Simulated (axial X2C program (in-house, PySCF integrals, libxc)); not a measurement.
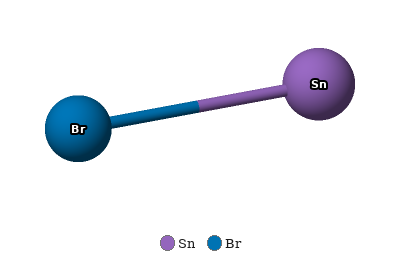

Fig. 1: The molecule at the reference distance of 2.712 Å.

SnBr⁻: relativistic diatomic calculation

System: SnBr⁻, single determinant with M_S = 0 and |Λ| = 2 (not the lowest found).
Method: PBE0, spin-free X2C-1e, Sn dyall-acv3z, Br dyall-acv3z (cores contracted) (axial X2C program (in-house, PySCF integrals, libxc)).

## Output
```
spin-free X2C-1e  PBE0
basis functions 263  fitting functions 1361  grid points 5802
iter        total energy     max residual
   1      -8782.389635617     2.34e-05
   2      -8782.389635614     2.97e-05
   3      -8782.389635631     1.11e-06
   4      -8782.389635631     5.40e-07
converged
one-electron -12814.96288113  Coulomb 3950.32701724  exact exchange -63.80744886  xc functional -195.41391844  nuclear repulsion 341.46759554
```

## The points of the curve

| R (Å) | E (hartree) | dipole (D; origin at the first atom, positive when the second is positive) | highest filled (eV) | lowest empty (eV) |
| --- | --- | --- | --- | --- |
| 2.359 | −8782.373865 | −2.23 | 0.79 | 2.15 |
| 2.468 | −8782.384032 | −3.13 | 0.68 | 2.07 |
| 2.549 | −8782.387946 | −3.80 | 0.60 | 2.01 |
| 2.631 | −8782.389606 | −4.46 | 0.52 | 1.95 |
| 2.712 | −8782.389636 | −5.12 | 0.44 | 1.88 |
| 2.807 | −8782.388217 | −5.87 | 0.34 | 1.80 |
| 2.902 | −8782.385757 | −6.62 | 0.24 | 1.72 |
| 3.024 | −8782.381674 | −7.56 | 0.11 | 1.61 |
| 3.173 | −8782.376042 | −8.68 | −0.04 | 1.48 |

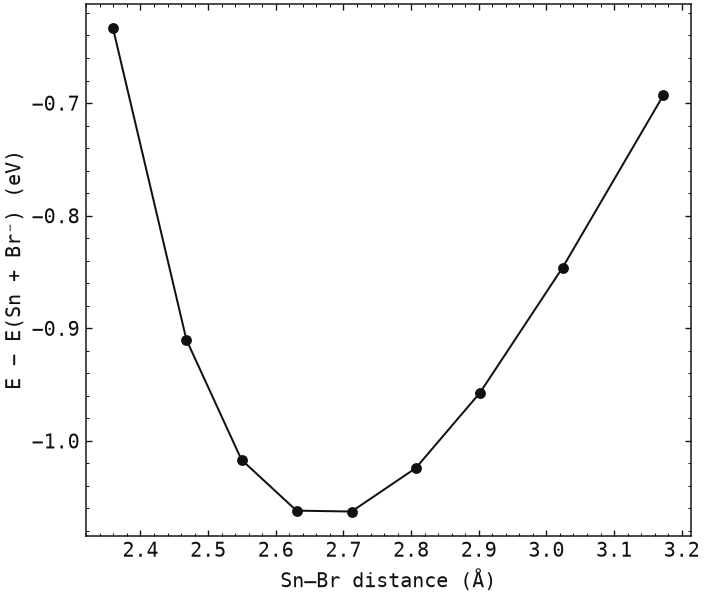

Fig. 2: Energy at 9 bond lengths, for one set of occupations held fixed; the line joins the points. A polynomial of degree 6 through 9 points gives rₑ = 2.672 Å, ωₑ = 179.4 cm⁻¹, ωₑxₑ = 0.63 cm⁻¹ and Bₑ = 0.04962 cm⁻¹. The minimum lies 1.07 eV below Sn + Br⁻, each computed as one determinant at the same level.

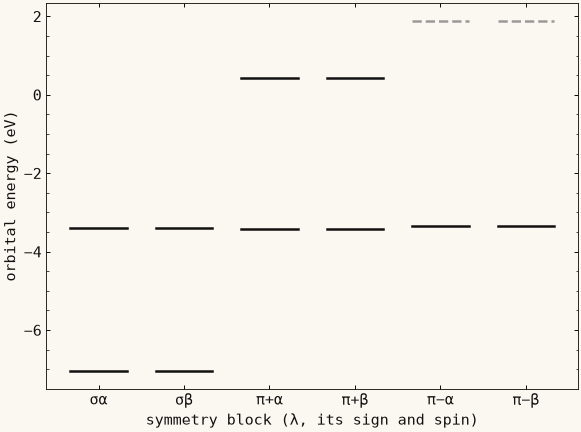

Fig. 3: Orbital energies near the frontier at 2.71 Å, filled (solid) and empty (dashed); a label such as π−α means λ = −1 and α spin. The highest filled orbital (π+α; 85 % Sn p, 6 % Br d) lies at 0.44 eV, the lowest empty one (π−β; 86 % Sn p, 5 % Br d) at 1.88 eV. A filled level above zero is held only by the finite basis .

## The input
```
{"zs": [50, 35], "q": -1, "bas": ["dyall-acv3z", "dyall-acv3z"], "levels": ["PBE0", "HF", "BP86"], "cc": true, "r0": 2.54, "thr": -1.0, "nmax": 90, "npts": 10, "nst": 2, "ntry": 6}
```

The line is the task of a batch: nuclear charges, charge, bases, the levels to run, a first guess of the distance and further settings. This report covers PBE0 without spin-orbit coupling. The log is that of the reference distance 2.712 Å, started from orbitals converged before.

Launched within a batch (the task file carries these settings):
```bash
python <driver script> task.json out
```

## Key numbers

```tsv
quantity	value
outcome	converged; a filled level lies above zero
bond length rₑ	2.672 Å
ωₑ	179.4 cm⁻¹
energy at the minimum	−8782.38979 hartree
depth below the fragments	1.07 eV
hardware	1 thread of Arm Neoverse V1, 24 GiB of memory available, shared host
wall time	8 s
```

## Remarks

The highest filled level (PBE0, up to 0.79 eV) lies above zero. That is common for anions, where the functional's self-interaction leaves the outer electrons unbound; only the finite basis holds them, so such levels depend on it. Caveats: 9 of the 10 points asked for were kept.
